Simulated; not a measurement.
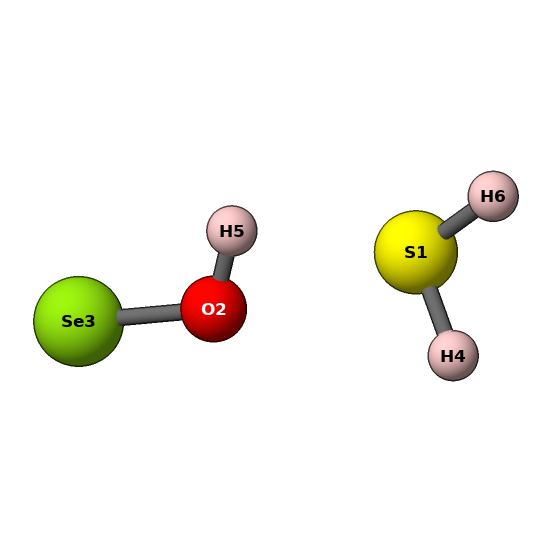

The questions are on Mulliken charges. State: charge +1, singlet. The geometry was computed by an optimisation with PBE0-D4/def2-TZVP. No frequency run is at hand to confirm it as a minimum. Level of theory: RKS PBE0-D4/def2-TZVP.

List the Mulliken charges.

| atom | value (e) |
| --- | --- |
| S1 | −0.16 |
| O2 | −0.29 |
| Se3 | 0.59 |
| H4 | 0.24 |
| H5 | 0.39 |
| H6 | 0.24 |

Mulliken values depend strongly on the basis set and can even reverse the polarity of a bond.

Run time: the PBE0-D4/def2-TZVP run behind this (6 atoms in its input) took 87 s (wall time) on 2 threads of Arm Neoverse V1. The host was shared, so the time is rough. The program was a development build.
